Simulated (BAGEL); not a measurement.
# CH2F2 (difluoromethane) at RI-MP2/aug-cc-pVDZ (density fitting with qzvpp-jkfit)

What is the energy change on altering one bond length of CH2F2 (difluoromethane) at RI-MP2/aug-cc-pVDZ (density fitting with qzvpp-jkfit)? 

Program for the calculation: BAGEL 1.2.2.

16 further runs of the same task are left out: 16 set aside as unsound or not needed.

**1. The structure to begin with**

CH2F2 has 5 atoms, charge 0, and is taken as a singlet. As SMILES, `FCF`. The coordinates come from a PBE0-D4/def2-TZVP relaxation.

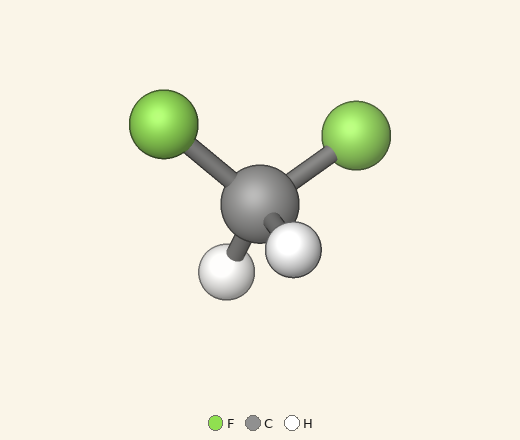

Viewed from a chosen angle; fluorine green, carbon grey, hydrogen white.

**2. The energy at RI-MP2/aug-cc-pVDZ (density fitting with qzvpp-jkfit)**

input.json reads:

```json
{ "bagel" : [

{
  "title" : "molecule",
  "basis" : "aug-cc-pvdz.json",
  "df_basis" : "qzvpp-jkfit",
  "angstrom" : true,
  "geometry" : [
    { "atom" : "F", "xyz" : [      -1.073300,       0.191200,       0.698300 ] },
    { "atom" : "C", "xyz" : [       0.010100,      -0.016900,      -0.082300 ] },
    { "atom" : "F", "xyz" : [       1.090500,      -0.179200,       0.713200 ] },
    { "atom" : "H", "xyz" : [      -0.142700,      -0.932900,      -0.659500 ] },
    { "atom" : "H", "xyz" : [       0.165300,       0.864200,      -0.711100 ] }
  ]
},

{
  "title" : "hf"
},

{
  "title" : "mp2",
  "ncore" : 3
}

]}
```

The basis set aug-cc-pVDZ is read from a file made from the Basis Set Exchange's data (not shown).

Run with:

```bash
$ BAGEL_NUM_THREADS=1 BAGEL input.json > input.out
```

Standard output:

```text
* using 1 threads per process

  ===============================================================
  ===============================================================

  *** Geometry ***

  { "atom" : "F", "xyz" : [     -2.028243,      0.361316,      1.319596 ] },
  { "atom" : "C", "xyz" : [      0.019086,     -0.031936,     -0.155524 ] },
  { "atom" : "F", "xyz" : [      2.060746,     -0.338639,      1.347753 ] },
  { "atom" : "H", "xyz" : [     -0.269664,     -1.762926,     -1.246274 ] },
  { "atom" : "H", "xyz" : [      0.312372,      1.633101,     -1.343784 ] },

  Number of auxiliary basis functions:      265

  Since a DF basis is specified, we compute 2- and 3-index integrals:
    o Being stored without compression. Storage requirement is 0.016 GB

  Number of basis functions:       87
  Number of electrons      :       26

    * METHOD: MOLECULE                             0.12

  *** RHF ***

  === Nuclear Repulsion ===
    77.4682105308

      * DIIS with orbital gradients will be used.

  === RHF iteration (aug-cc-pvdz.json) ===
      0       -237.73147242          0.01729636           0.02
      1       -237.86265411          0.01269350           0.02
      2       -237.93027606          0.00159607           0.02
      3       -237.93157459          0.00045644           0.02
      4       -237.93164730          0.00011532           0.02
      5       -237.93166014          0.00002405           0.03
      6       -237.93166074          0.00000425           0.03
      7       -237.93166076          0.00000055           0.03
      8       -237.93166076          0.00000012           0.03
      9       -237.93166076          0.00000003           0.03
     10       -237.93166076          0.00000001           0.03
     11       -237.93166076          0.00000000           0.03
    * SCF iteration converged.

    * Permanent dipole moment:
           (   -0.001615,     0.024900,     0.856133) a.u.

    * METHOD: HF                                   0.44

  *** RHF ***

  === Nuclear Repulsion ===
    77.4682105308

      * DIIS with orbital gradients will be used.

  === RHF iteration (aug-cc-pvdz.json) ===
      0       -237.93166076          0.00000000           0.03
    * SCF iteration converged.

    * Permanent dipole moment:
           (   -0.001615,     0.024900,     0.856133) a.u.

  === DF-MP2 calculation ===

    * freezing 3 orbitals
    * 3-index integral transformation done
    * assembly done

      MP2 correlation energy:   -0.5520351937      0.03

      MP2 total energy:       -238.4836959542

    * METHOD: MP2                                  0.10

  ===============================================================
```

Run time: 1 s. Hardware: 1 thread of Intel Xeon Platinum 8488C (Sapphire Rapids), shared host.

**3. The distorted shape at the same level**

input.json reads:

```json
{ "bagel" : [

{
  "title" : "molecule",
  "basis" : "aug-cc-pvdz.json",
  "df_basis" : "qzvpp-jkfit",
  "angstrom" : true,
  "geometry" : [
    { "atom" : "F", "xyz" : [   -1.259544,   -0.866143,    1.452876 ] },
    { "atom" : "C", "xyz" : [   -0.176144,   -1.074243,    0.672276 ] },
    { "atom" : "F", "xyz" : [    0.904256,   -1.236543,    1.467776 ] },
    { "atom" : "H", "xyz" : [   -0.328944,   -1.990243,    0.095076 ] },
    { "atom" : "H", "xyz" : [    0.165300,    0.864200,   -0.711100 ] }
  ]
},
{
  "title" : "hf"
},
{
  "title" : "mp2",
  "ncore" : 3
}

]}
```

The basis set aug-cc-pVDZ is read from a file made from the Basis Set Exchange's data (not shown).

Run with:

```bash
$ BAGEL_NUM_THREADS=1 BAGEL input.json > input.out
```

Standard output:

```text
* using 1 threads per process

  ===============================================================
  ===============================================================

  *** Geometry ***

  { "atom" : "F", "xyz" : [     -2.380193,     -1.636773,      2.745538 ] },
  { "atom" : "C", "xyz" : [     -0.332864,     -2.030025,      1.270418 ] },
  { "atom" : "F", "xyz" : [      1.708796,     -2.336728,      2.773695 ] },
  { "atom" : "H", "xyz" : [     -0.621614,     -3.761014,      0.179668 ] },
  { "atom" : "H", "xyz" : [      0.312372,      1.633101,     -1.343784 ] },

  Number of auxiliary basis functions:      265

  Since a DF basis is specified, we compute 2- and 3-index integrals:
    o Being stored without compression. Storage requirement is 0.016 GB

  Number of basis functions:       87
  Number of electrons      :       26

    * METHOD: MOLECULE                             0.07

  *** RHF ***

  === Nuclear Repulsion ===
    74.0490949383

      * DIIS with orbital gradients will be used.

  === RHF iteration (aug-cc-pvdz.json) ===
      0       -237.44823323          0.01860545           0.02
      1       -237.59772803          0.01542777           0.02
      2       -237.71232047          0.00212987           0.02
      3       -237.71613259          0.00053212           0.02
      4       -237.71636400          0.00027796           0.02
      5       -237.71642463          0.00006650           0.02
      6       -237.71643022          0.00001218           0.02
      7       -237.71643038          0.00000333           0.02
      8       -237.71643039          0.00000096           0.02
      9       -237.71643039          0.00000030           0.02
     10       -237.71643039          0.00000015           0.02
     11       -237.71643039          0.00000005           0.02
     12       -237.71643039          0.00000001           0.02
     13       -237.71643039          0.00000000           0.02
    * SCF iteration converged.

    * Permanent dipole moment:
           (    0.099795,     0.595648,     0.318420) a.u.

    * METHOD: HF                                   0.37

  *** RHF ***

  === Nuclear Repulsion ===
    74.0490949383

      * DIIS with orbital gradients will be used.

  === RHF iteration (aug-cc-pvdz.json) ===
      0       -237.71643039          0.00000000           0.02
    * SCF iteration converged.

    * Permanent dipole moment:
           (    0.099794,     0.595648,     0.318420) a.u.

  === DF-MP2 calculation ===

    * freezing 3 orbitals
    * 3-index integral transformation done
    * assembly done

      MP2 correlation energy:   -0.5903795854      0.03

      MP2 total energy:       -238.3068099787

    * METHOD: MP2                                  0.08

  ===============================================================
```

Wall time 0.81 s (1 thread of Intel Xeon Platinum 8488C (Sapphire Rapids), shared host).

**4. Summary of results**

At RI-MP2/aug-cc-pVDZ (density fitting with qzvpp-jkfit), 3 core orbitals frozen:

```
                                                         quantity          value
                                        first shape: total energy  -238.48370 Eh
         first shape: correlation energy (3 core orbitals frozen)     -552.0 mEh
                                    distorted shape: total energy  -238.30681 Eh
     distorted shape: correlation energy (3 core orbitals frozen)     -590.4 mEh
energy change with the C2–H5 bond stretched from 1.094 to 2.406 Å       4.813 eV
```

One bond (distorted shape) is far stretched, which a spin-restricted single reference describes badly; perturbation theory on it can break down and give far too much correlation. With the C2–H5 bond stretched from 1.094 to 2.406 Å the energy rises by 4.81 eV (464 kJ/mol). The first shape isn't relaxed at this level, so the change isn't measured from a minimum. A restricted reference can't describe the breaking bond well at this length.
